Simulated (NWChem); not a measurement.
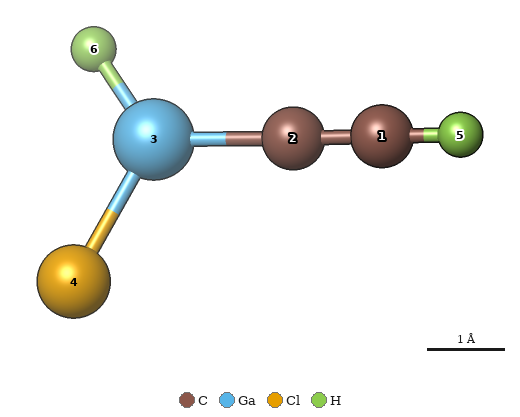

The input geometry (ball-and-stick view, seen at an oblique angle; atoms are numbered from 1 in the order of the input). Sticks mark near contacts. Bond lengths as drawn: Cl–Ga 2.14 Å, C–C 1.21 Å, C–Ga 1.90 Å, C–H 1.07 Å and Ga–H 1.55 Å.

**Property calculation, with input and output: C2H2ClGa (part 1 of 2)**

The run: property calculation of C2H2ClGa. Method and program: B97/6-31G*/def2-SVP, RKS (NWChem 7.3.0).

The geometry comes from this level: PBE0-D4/def2-TZVP.

Log
```
============================== echo of input deck ==============================
echo
start m1
title "C2H2ClGa B97"
memory total 2200 mb

geometry units bohr noautosym nocenter noautoz
   C      1.09188375     1.99914127    -2.74860665
   C      0.46676235     0.77951203    -0.92350916
   Ga    -0.47791174    -1.10964718     1.98043298
   Cl    -3.29832798    -3.94121281     1.36835069
   H      1.63858152     3.07212776    -4.36507838
   H      0.57920106    -0.79992107     4.68859949
end

basis "ao basis" spherical bse
   * library 6-31G* except Ga
   Ga library def2-SVP
end

dft
   xc becke97
   mult 1
   grid fine
   convergence energy 1e-06 lshift 0.1
   direct
   iterations 100
   print low
end

property
   efieldgrad
   electrondensity
   mulliken
   octupole
end

task dft property
================================================================================

             Northwest Computational Chemistry Package (NWChem) 7.3.0
             --------------------------------------------------------

           Job information
           ---------------

    nwchem branch   = 7.3.0
    use scalapack   = T
    input           = m1.nw
    prefix          = m1.
    data base       = ./m1.db
    status          = startup
    nproc           =        1

           Memory information
           ------------------

    heap     =     72089600 doubles =      550.0 Mbytes
    stack    =     72089597 doubles =      550.0 Mbytes
    global   =    144179200 doubles =     1100.0 Mbytes (distinct from heap & stack)
    total    =    288358397 doubles =     2200.0 Mbytes
    verify   = yes
    hardfail = no

           Directory information
           ---------------------

  0 permanent = .
  0 scratch   = .

                                NWChem Input Module
                                -------------------

                                   C2H2ClGa B97
                                   ------------

                             Geometry "geometry" -> ""
                             -------------------------

 Output coordinates in a.u. (scale by  1.000000000 to convert to a.u.)

  No.       Tag          Charge          X              Y              Z
 ---- ---------------- ---------- -------------- -------------- --------------
    1 C                    6.0000     1.09188375     1.99914127    -2.74860665
    2 C                    6.0000     0.46676235     0.77951203    -0.92350916
    3 Ga                  31.0000    -0.47791174    -1.10964718     1.98043298
    4 Cl                  17.0000    -3.29832798    -3.94121281     1.36835069
    5 H                    1.0000     1.63858152     3.07212776    -4.36507838
    6 H                    1.0000     0.57920106    -0.79992107     4.68859949

      Atomic Mass
      -----------

      C                 12.000000
      Ga                68.925700
      Cl                34.968850
      H                  1.007825

 Effective nuclear repulsion energy (a.u.)     282.7125896742

            Nuclear Dipole moment (a.u.)
            ----------------------------
        X                 Y               Z
 ---------------- ---------------- ----------------
   -59.3171804200   -82.4555538600    62.9462103600

            XYZ format geometry
            -------------------
     6
 geometry
 C                     0.57780004     1.05790008    -1.45450011
 C                     0.24700002     0.41250003    -0.48870004
 Ga                   -0.25290002    -0.58720004     1.04800008
 Cl                   -1.74540013    -2.08560015     0.72410005
 H                     0.86710006     1.62570012    -2.30990017
 H                     0.30650002    -0.42330003     2.48110018

 ==============================================================================
                                internuclear distances
 ------------------------------------------------------------------------------
       center one      |      center two      | atomic units |       a.u.
 ------------------------------------------------------------------------------
    2 C                |   1 C                |     2.28238  |     2.28238
    3 Ga               |   2 C                |     3.59085  |     3.59085
    4 Cl               |   3 Ga               |     4.04316  |     4.04316
    5 H                |   1 C                |     2.01573  |     2.01573
    6 H                |   3 Ga               |     2.92363  |     2.92363
 ------------------------------------------------------------------------------
                         number of included internuclear distances:          5
 ==============================================================================

 ==============================================================================
                                 internuclear angles
 ------------------------------------------------------------------------------
        center 1       |       center 2       |       center 3       |  degrees
 ------------------------------------------------------------------------------
    2 C                |   1 C                |   5 H                |   179.77
    1 C                |   2 C                |   3 Ga               |   179.06
    2 C                |   3 Ga               |   4 Cl               |   115.44
    2 C                |   3 Ga               |   6 H                |   126.74
    4 Cl               |   3 Ga               |   6 H                |   117.82
 ------------------------------------------------------------------------------
                            number of included internuclear angles:          5
 ==============================================================================

 Summary of "ao basis" -> "" (spherical)
 ------------------------------------------------------------------------------
       Tag                 Description            Shells   Functions and Types
 ---------------- ------------------------------  ------  ---------------------
 Ga                         def2-SVP                12       32   5s4p3d
 *                           6-31G*                all atoms except Ga

                              NWChem Property Module
                              ----------------------

                                   C2H2ClGa B97

  itol2e modified to match energy
  convergence criterion.

                                 NWChem DFT Module
                                 -----------------

                                   C2H2ClGa B97

                      Basis "ao basis" -> "ao basis" (spherical)
                      -----
  [basis functions not shown]

 Summary of "ao basis" -> "ao basis" (spherical)
 ------------------------------------------------------------------------------
       Tag                 Description            Shells   Functions and Types
 ---------------- ------------------------------  ------  ---------------------
 Ga                         def2-SVP                12       32   5s4p3d
 C                           6-31G*                  6       14   3s2p1d
 Cl                          6-31G*                  8       18   4s3p1d
 H                           6-31G*                  2        2   2s

  Caching 1-el integrals
   Time after variat. SCF:      0.5
   Time prior to 1st pass:      0.5

           Memory utilization after 1st SCF pass:
           Heap Space remaining (MW):       36.27            36268648
          Stack Space remaining (MW):       72.09            72089004

   convergence    iter        energy       DeltaE   RMS-Dens  Diis-err    time
 ---------------- ----- ----------------- --------- --------- ---------  ------
 d= 0,ls=0.0,diis     1  -2461.9441411041 -2.74D+03  1.50D-02  3.90D-01     1.6
 d= 0,ls=0.0,diis     2  -2461.9655698742 -2.14D-02  7.59D-03  2.10D-01     2.7
 d= 0,ls=0.0,diis     3  -2461.9952963603 -2.97D-02  2.11D-03  4.24D-02     3.8
 d= 0,ls=0.0,diis     4  -2461.9996058556 -4.31D-03  8.73D-04  7.14D-03     5.0
 d= 0,ls=0.0,diis     5  -2462.0002418274 -6.36D-04  2.97D-04  1.90D-03     6.1
  Resetting Diis
 d= 0,ls=0.0,diis     6  -2462.0004816407 -2.40D-04  6.59D-05  5.95D-05     7.2
 d= 0,ls=0.0,diis     7  -2462.0004864750 -4.83D-06  2.08D-05  8.17D-07     8.3
 d= 0,ls=0.0,diis     8  -2462.0004864900 -1.50D-08  9.66D-06  9.21D-07     9.4

         Total DFT energy =    -2462.000486490020
      One electron energy =    -3985.787167816048
           Coulomb energy =     1355.801925890072
    Exchange-Corr. energy =     -114.727834238204
 Nuclear repulsion energy =      282.712589674160

 Numeric. integr. density =       61.999999737299

     Total iterative time =      9.0s

          ---------------
          Octupole Moment
          ---------------

 Center of charge (in au) is the expansion point
         X =      -0.9567287 Y =      -1.3299283 Z =       1.0152615

   Third moments in atomic units

   Component  Electronic+nuclear     Point charges             Total
  --------------------------------------------------------------------------
      XXX           4.1912752036          0.0000000000          4.1912752036
      YYY           5.7918361663          0.0000000000          5.7918361663
      ZZZ          -1.2378000183          0.0000000000         -1.2378000183
      XXY           1.3958855057          0.0000000000          1.3958855057
      XXZ           4.2481694053          0.0000000000          4.2481694053
      YYX           8.4148091691          0.0000000000          8.4148091691
      YYZ          -6.6231191012          0.0000000000         -6.6231191012
      ZZX          10.9394043682          0.0000000000         10.9394043682
      ZZY          19.0830860785          0.0000000000         19.0830860785
      XYZ         -10.9035441299          0.0000000000        -10.9035441299

   Third moments in 10**(-34) esu*cm**3

   Component  Electronic+nuclear     Point charges             Total
  --------------------------------------------------------------------------
      XXX           2.9828802671          0.0000000000          2.9828802671
      YYY           4.1219802975          0.0000000000          4.1219802975
      ZZZ          -0.8809274195          0.0000000000         -0.8809274195
      XXY           0.9934349638          0.0000000000          0.9934349638
      XXZ           3.0233711877          0.0000000000          3.0233711877
      YYX           5.9887187080          0.0000000000          5.9887187080
      YYZ          -4.7135943869          0.0000000000         -4.7135943869
      ZZX           7.7854428160          0.0000000000          7.7854428160
      ZZY          13.5812033650          0.0000000000         13.5812033650
      XYZ          -7.7599215147          0.0000000000         -7.7599215147

   Octupole moments in atomic units
```

Run time: the NWChem run behind this (6 atoms in its input) took 10 s of wall time on one thread of Intel Xeon 6975P-C (Granite Rapids). Launch command: `nwchem m1.nw > m1.out`. The host was shared with other jobs.
